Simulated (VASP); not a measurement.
# Which face does Pt expose?, part 4 of 5

Aim: compare the low-index faces of Pt at one level of theory.

VASP 6.6.1; PBEsol; plane waves and PAW (Pt).

So far. Step 5 (Potential and states of the slab, 7 atoms, face Pt(111)): The vacuum level lies 5.77 eV above the Fermi level at the upper face; both faces agree, as the slab has next to no dipole. Step 6 (Relaxing the slab, 7 atoms, face Pt(100)): The run ended after 13 ionic steps, 0.026 eV below its first step, once the forces on the free atoms met EDIFFG = -0.03.

## Step 7: Potential and states of the slab, 7 atoms, face Pt(100)

The input, INCAR:

```
SYSTEM = Pt
PREC = Normal
ENCUT = 320
EDIFF = 1E-06
NELM = 120
ISMEAR = 1
SIGMA = 0.15
LREAL = .FALSE.
ALGO = Fast
GGA = PS
NBANDS = 43
LORBIT = 11
LWAVE = .FALSE.
LCHARG = .TRUE.
KPAR = 4
IDIPOL = 3
LDIPOL = .TRUE.
DIPOL = 0.5 0.5 0.5
LVHAR = .TRUE.
LVACPOTAV = .TRUE.
NEDOS = 1500
```

The input, POSCAR:

```
Pt
1.0
    2.7691764907      0.0000000000      0.0000000000
    0.0000000000      2.7691764907      0.0000000000
    0.0000000000      0.0000000000     26.7486208494
Pt
7
Direct
    0.0000000000      0.0000000000      0.2826114895
    0.5000000000      0.5000000000      0.3538106042
    0.0000000000      0.0000000000      0.4267358634
    0.5000000000      0.5000000000      0.5000000000
    0.0000000000      0.0000000000      0.5732641366
    0.5000000000      0.5000000000      0.6461893958
    0.0000000000      0.0000000000      0.7173885105
```

The input, KPOINTS:

```
Automatic mesh
0
Gamma
11 11 1
0 0 0
```

Potentials, in the order of the species: Pt (PBE family, release 64).

Command:

```sh
$ mpirun -np 4 vasp_std
```

The program printed:

```text
[... set-up lines as in an earlier step ...]
 entering main loop
       N       E                     dE             d eps       ncg     rms          rms(c)
DAV:   1     0.365072655775E+03    0.36507E+03   -0.25965E+04  1822   0.991E+02
DAV:   2    -0.296768706725E+02   -0.39475E+03   -0.37517E+03  2184   0.253E+02
DAV:   3    -0.491425240043E+02   -0.19466E+02   -0.18418E+02  2171   0.522E+01
DAV:   4    -0.498221215784E+02   -0.67960E+00   -0.66466E+00  2229   0.967E+00
DAV:   5    -0.498443413475E+02   -0.22220E-01   -0.21947E-01  2133   0.171E+00    0.328E+01
RMM:   6    -0.532576332651E+02   -0.34133E+01   -0.89505E+00  1922   0.143E+01    0.316E+01
RMM:   7    -0.570124436692E+02   -0.37548E+01   -0.14282E+01  2059   0.130E+01    0.263E+01
RMM:   8    -0.581242552079E+02   -0.11118E+01   -0.16523E+01  2071   0.150E+01    0.264E+01
RMM:   9    -0.489962558327E+02    0.91280E+01   -0.54167E+00  1875   0.966E+00    0.123E+01
RMM:  10    -0.480207907037E+02    0.97547E+00   -0.69216E+00  1995   0.975E+00    0.106E+01
RMM:  11    -0.468691829566E+02    0.11516E+01   -0.16634E+00  1916   0.525E+00    0.656E+00
RMM:  12    -0.467834563563E+02    0.85727E-01   -0.54633E-01  1898   0.262E+00    0.555E+00
RMM:  13    -0.466683245990E+02    0.11513E+00   -0.76735E-02  1993   0.882E-01    0.392E+00
RMM:  14    -0.466079235193E+02    0.60401E-01   -0.17612E-02  1973   0.457E-01    0.197E+00
RMM:  15    -0.466293181175E+02   -0.21395E-01   -0.23117E-02  1993   0.637E-01    0.235E+00
RMM:  16    -0.465922036761E+02    0.37114E-01   -0.12142E-02  1999   0.405E-01    0.570E-01
RMM:  17    -0.465913577861E+02    0.84589E-03   -0.23964E-03  2036   0.154E-01    0.374E-01
RMM:  18    -0.465908668159E+02    0.49097E-03   -0.15268E-03  1957   0.158E-01    0.183E-01
RMM:  19    -0.465909170784E+02   -0.50263E-04   -0.45242E-04  2120   0.757E-02    0.169E-01
RMM:  20    -0.465907793826E+02    0.13770E-03   -0.13602E-04  2019   0.428E-02    0.929E-02
RMM:  21    -0.465907423142E+02    0.37068E-04   -0.63830E-05  1990   0.287E-02    0.396E-02
RMM:  22    -0.465907398788E+02    0.24355E-05   -0.20837E-05  1916   0.189E-02    0.120E-02
RMM:  23    -0.465907484504E+02   -0.85716E-05   -0.63573E-06  1597   0.872E-03    0.185E-02
RMM:  24    -0.465907536313E+02   -0.51810E-05   -0.26949E-06  1251   0.539E-03    0.344E-03
RMM:  25    -0.465907630837E+02   -0.94523E-05   -0.21246E-06  1224   0.453E-03    0.389E-03
RMM:  26    -0.465907681381E+02   -0.50544E-05   -0.59227E-07  1097   0.291E-03    0.388E-03
RMM:  27    -0.465907728878E+02   -0.47497E-05   -0.57495E-07  1097   0.272E-03    0.541E-03
RMM:  28    -0.465907740830E+02   -0.11952E-05   -0.12442E-07   791   0.157E-03    0.173E-03
RMM:  29    -0.465907759568E+02   -0.18739E-05   -0.85394E-08   814   0.157E-03    0.643E-04
RMM:  30    -0.465907772598E+02   -0.13029E-05   -0.31304E-08   472   0.111E-03    0.838E-04
RMM:  31    -0.465907775770E+02   -0.31726E-06   -0.80235E-09   226   0.835E-04
 [... a notice as in an earlier step ...]

   1 F= -.46590778E+02 E0= -.46584212E+02  d E =-.196969E-01
```

Run time: 40 s. Hardware: 4 MPI ranks of AMD EPYC 7R43, shared host; peak memory 0.62 GiB.

Parts of OUTCAR (step 7):

```text
   NELECT =      70.0000    total number of electrons

 dipolmoment           0.000000      0.000000     -0.000000 electrons x Angstroem

 E-fermi :   2.8603

 k-point     1 :       0.0000    0.0000    0.0000
  band No.  band energies     occupation
    ...
     33       2.1875      2.00000
     34       2.2000      2.00000
     35       2.6087      2.03905
     36       2.8197      1.43994
     37       2.8197      1.43994
     38       2.9436      0.20257
     39       2.9882     -0.00455
     40       3.2521     -0.00139
     41       3.2521     -0.00139
     42       4.0386     -0.00000
    ...

  Total       -4.0839420     -4.0839420     -0.8896971      0.0000000     -0.0000000      0.0000000
  in kB      -31.8997646    -31.8997646     -6.9494447      0.0000000     -0.0000000      0.0000000
  external PRESSURE =     -23.5829913 kB  Pullay stress =       0.0000000 kB

 POSITION                                       TOTAL-FORCE (eV/Angst)
 -----------------------------------------------------------------------------------
      0.00000      0.00000      7.55947         0.000000      0.000000      0.036152
      1.38459      1.38459      9.46395        -0.000000     -0.000000     -0.017116
      0.00000      0.00000     11.41460         0.000000     -0.000000     -0.014676
      1.38459      1.38459     13.37431        -0.000000      0.000000      0.000000
      0.00000      0.00000     15.33403        -0.000000     -0.000000      0.014676
      1.38459      1.38459     17.28468         0.000000      0.000000      0.017116
      0.00000      0.00000     19.18915        -0.000000      0.000000     -0.036152
 -----------------------------------------------------------------------------------
    total drift:                                0.000000      0.000000     -0.000000

  FREE ENERGIE OF THE ION-ELECTRON SYSTEM (eV)
  ---------------------------------------------------
  free  energy   TOTEN  =       -46.5907775770 eV

  energy  without entropy=      -46.5710807220  energy(sigma->0) =      -46.58421196

 vacuum level on the upper side and lower side of the slab         8.665         8.665

[... 7 parts as in an earlier step ...]

[... 10 further parts left out ...]
```

Numbers from this step:

| Quantity | Value |
| --- | --- |
| electronic cycles | 31 |
| vacuum levels | 8.665, 8.665 eV |
| work functions of the upper and lower face | 5.805, 5.805 eV |

The planar average of the electrostatic potential oscillates, so the rows of the table below give means over windows of 2.01 Å about each position, cut where the curve ends. Its maxima inside the range that stand out by 2 % of the span (Å: eV): 8.5: -3.43, 10.5: -3.00, 12.4: -2.78, 14.4: -2.78, 16.3: -3.00, 18.3: -3.43. Its minima: 7.6: -17.8, 9.5: -18.2, 11.4: -18.2, 13.4: -18.2, 15.4: -18.2, 17.3: -18.2, 19.2: -17.8.

Zero at the Fermi level. Table of planar average of the electrostatic potential by height; means over each step:

```
height (Å)  planar average of the electrostatic potential (eV)
      1.00                                                5.81
      3.01                                                5.81
      5.02                                                5.65
      7.03                                               -7.45
      9.04                                               -11.4
     11.05                                               -11.2
     13.06                                               -11.1
     15.07                                               -11.1
     17.08                                               -11.1
     19.09                                               -10.3
     21.10                                                4.89
     23.11                                                5.80
     25.12                                                5.81
```

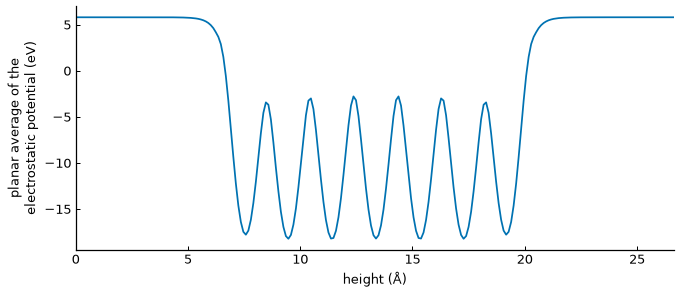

Planar average of the electrostatic potential against height.

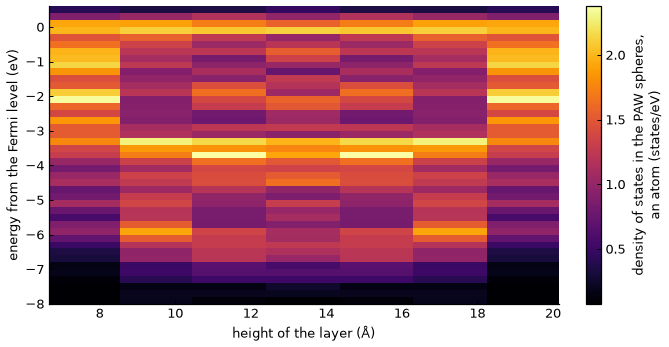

Density of states in the PAW spheres, an atom over height of the layer and energy from the Fermi level.

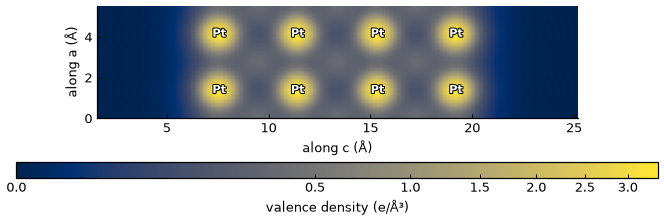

Valence density in the ca plane at fractional y = 0.000, with atoms of Pt within 0.2 Å of it. It is the smooth field of the valence electrons, not physical close to the nuclei. The map starts off the cell's origin, so that atoms lie inside it. The colour scale is stretched toward low values. The far vacuum is left out of the map.

The map of layer states is cut here 0.5 eV above the Fermi level, so it leaves out the states above that.

The vacuum level lies 5.80 eV above the Fermi level at the upper face; both faces agree, as the slab has next to no dipole.

The program found no field-free point at its default tolerance, but its printed level agrees with the flat part of the planar average.

On this mesh the fine structure of the density of states is sampling noise, and high empty states may be cut by the number of bands.

## Step 8: Surface relaxation, 9 atoms, face Pt(110)

System of this step: Pt(110). The cell holds 9 atoms: 9 Pt. Cell: a = 3.916 Å, b = 2.769 Å, c = 26.077 Å, α = 90.0°, β = 90.0°, γ = 90.0°. It derives from Pt. 9 layers of fcc Pt, cut at this functional's lattice. Vacuum lies along c.

The input, INCAR:

```
SYSTEM = Pt
PREC = Normal
ENCUT = 320
EDIFF = 1E-05
NELM = 120
ISMEAR = 1
SIGMA = 0.15
LREAL = .FALSE.
ALGO = Fast
GGA = PS
NBANDS = 55
LORBIT = 11
LWAVE = .FALSE.
LCHARG = .FALSE.
KPAR = 4
IBRION = 2
NSW = 40
ISIF = 2
EDIFFG = -0.03
POTIM = 0.4
MAXMIX = 40
```

The input, POSCAR:

```
Pt
1.0
    3.9162069498      0.0000000000      0.0000000000
    0.0000000000      2.7691764907      0.0000000000
    0.0000000000      0.0000000000     26.0767059629
Pt
9
Direct
    0.0000000000      0.0000000000      0.2876130100
    0.5000000000      0.5000000000      0.3407097600
    0.0000000000      0.0000000000      0.3938065100
    0.5000000000      0.5000000000      0.4469032500
    0.0000000000      0.0000000000      0.5000000000
    0.5000000000      0.5000000000      0.5530967500
    0.0000000000      0.0000000000      0.6061934900
    0.5000000000      0.5000000000      0.6592902400
    0.0000000000      0.0000000000      0.7123869900
```

The input, KPOINTS:

```
Automatic mesh
0
Gamma
8 11 1
0 0 0
```

Command:

```sh
$ mpirun -np 4 vasp_std
```

The program printed:

```text
[banner, memory and clock lines left out]
running    4 mpi-ranks, on    1 nodes
[...]
[... a notice as in an earlier step ...]

 LDA part: xc-table for (Slater+PW92), standard interpolation
 POSCAR, INCAR and KPOINTS ok, starting setup
[...]
entering main loop
       N       E                     dE             d eps       ncg     rms          rms(c)
DAV:   1     0.467651166473E+03    0.46765E+03   -0.32780E+04  3340   0.986E+02
DAV:   2    -0.360810115145E+02   -0.50373E+03   -0.47538E+03  3978   0.251E+02
DAV:   3    -0.626298022763E+02   -0.26549E+02   -0.24611E+02  3969   0.533E+01
DAV:   4    -0.635026241548E+02   -0.87282E+00   -0.84452E+00  4212   0.963E+00
[...]
RMM:  20    -0.593680442194E+02    0.22440E-05   -0.16841E-04  3433   0.317E-02    0.193E-02
RMM:  21    -0.593680683223E+02   -0.24103E-04   -0.74542E-05  2971   0.260E-02    0.433E-02
RMM:  22    -0.593680676328E+02    0.68946E-06   -0.17836E-05  1948   0.160E-02
   1 F= -.59368068E+02 E0= -.59362199E+02  d E =-.593681E+02
[... from here on, the cycles between the ionic steps are left out ...]
   2 F= -.59486834E+02 E0= -.59480684E+02  d E =-.118766E+00
   3 F= -.59569245E+02 E0= -.59565026E+02  d E =-.201177E+00
   4 F= -.59583717E+02 E0= -.59580608E+02  d E =-.144724E-01
   5 F= -.59584733E+02 E0= -.59581905E+02  d E =-.154887E-01
   6 F= -.59584778E+02 E0= -.59582010E+02  d E =-.155335E-01
   7 F= -.59584766E+02 E0= -.59581972E+02  d E =-.155210E-01
   8 F= -.59585746E+02 E0= -.59583019E+02  d E =-.980039E-03
   9 F= -.59586482E+02 E0= -.59583817E+02  d E =-.171602E-02
  10 F= -.59587430E+02 E0= -.59584893E+02  d E =-.266479E-02
  11 F= -.59587124E+02 E0= -.59584859E+02  d E =-.235812E-02
  12 F= -.59587656E+02 E0= -.59585215E+02  d E =-.289005E-02
  13 F= -.59588485E+02 E0= -.59586056E+02  d E =-.829439E-03
  14 F= -.59588608E+02 E0= -.59586174E+02  d E =-.952876E-03
  15 F= -.59588848E+02 E0= -.59586250E+02  d E =-.239184E-03
 trial-energy change:   -0.000239  1 .order   -0.000200   -0.000453    0.000053
 step:   2.0304(harm=  2.0304)  dis= 0.00434  next Energy=   -59.588811 (dE=-0.203E-03)
 reached required accuracy - stopping structural energy minimisation
```

Run time: 6.2 min. Hardware: 4 MPI ranks; peak memory 1 GiB; 25 min of CPU time.

Parts of OUTCAR (step 8):

```text
  Total       -1.4581487     -5.7449793     -0.8540795      0.0000000      0.0000000      0.0000000
  in kB       -8.2612050    -32.5484303     -4.8388244      0.0000000      0.0000000      0.0000000
  external PRESSURE =     -15.2161532 kB  Pullay stress =       0.0000000 kB

 POSITION                                       TOTAL-FORCE (eV/Angst)
 -----------------------------------------------------------------------------------
      3.91621      0.00000      7.64219         0.000000      0.000000     -0.004510
      1.95810      1.38459      8.79715         0.000000      0.000000      0.000663
      3.91621      0.00000     10.30720         0.000000     -0.000000      0.011541
      1.95810      1.38459     11.64893         0.000000     -0.000000     -0.003547
      3.91621      2.76918     13.03835         0.000000     -0.000000      0.000000
      1.95810      1.38459     14.42778         0.000000     -0.000000      0.003547
      3.91621      2.76918     15.76950        -0.000000     -0.000000     -0.011541
      1.95810      1.38459     17.27956         0.000000     -0.000000     -0.000663
      3.91621      2.76918     18.43452         0.000000     -0.000000      0.004510
 -----------------------------------------------------------------------------------
    total drift:                                0.000000     -0.000000      0.000000

  FREE ENERGIE OF THE ION-ELECTRON SYSTEM (eV)
  ---------------------------------------------------
  free  energy   TOTEN  =       -59.5888476583 eV

  energy  without entropy=      -59.5810544062  energy(sigma->0) =      -59.58624991

[... 1 part as in an earlier step ...]

[... 3 further parts left out ...]
[key lines of the parts left out:]
E-fermi :   2.4714
```

The run keeps the 8 symmetry operations of its start, so it cannot find a distortion of lower symmetry.

Step by step:

| step | energy less that of the first step (eV) | largest force (eV/Å) |
| --- | --- | --- |
| 1 | 0.0000 | 0.9733 |
| 2 | -0.1188 | 0.6592 |
| 3 | -0.2012 | 0.3289 |
| 4 | -0.2156 | 0.0995 |
| 5 | -0.2167 | 0.0746 |
| 6 | -0.2167 | 0.0722 |
| 7 | -0.2167 | 0.0780 |
| 8 | -0.2177 | 0.0514 |
| 9 | -0.2184 | 0.0435 |
| 10 | -0.2194 | 0.0627 |
| 11 | -0.2191 | 0.0980 |
| 12 | -0.2196 | 0.0775 |
| 13 | -0.2204 | 0.0389 |
| 14 | -0.2205 | 0.0353 |
| 15 | -0.2208 | 0.0115 |

The atoms that moved most (Å):

| atom | dx | dy | dz | length |
| --- | --- | --- | --- | --- |
| Pt9 | 0.000 | 0.000 | -0.142 | 0.142 |
| Pt1 | 0.000 | 0.000 | 0.142 | 0.142 |
| Pt8 | 0.000 | 0.000 | 0.087 | 0.087 |
| Pt2 | 0.000 | 0.000 | -0.087 | 0.087 |
| Pt7 | 0.000 | 0.000 | -0.038 | 0.038 |
| Pt3 | 0.000 | 0.000 | 0.038 | 0.038 |

The relaxed structure:

```
Pt
1.0
     3.91621    0.00000    0.00000
     0.00000    2.76918    0.00000
     0.00000    0.00000   26.07671
Pt
9
Cartesian
  0.0000 0.0000 7.6422
  1.9581 1.3846 8.7971
  0.0000 0.0000 10.3072
  1.9581 1.3846 11.6489
  0.0000 0.0000 13.0384
  1.9581 1.3846 14.4278
  0.0000 0.0000 15.7695
  1.9581 1.3846 17.2796
  0.0000 0.0000 18.4345
```

The run ended after 15 ionic steps, 0.221 eV below its first step, once the forces on the free atoms met EDIFFG = -0.03.

(Continued in part 5 of 5.)

[Lines on the potential files, build, host, timing and source positions are cut from VASP's logs without a mark.]

[Logs are printed without paths, hosts, clocks, repeated set-up lines and the standing remarks that a program may print on its own settings, such as how far it seeks lower states.]

[Hosts, paths, dates, database ids (printed as entryN), source tags and the programs' standing remarks are cut or masked in the printed files.]

[Runs that stopped without an error message from VASP are left out.]

[In band tables of VASP the shares of atoms and orbitals are scaled to a sum of 1 inside the atoms' spheres.]
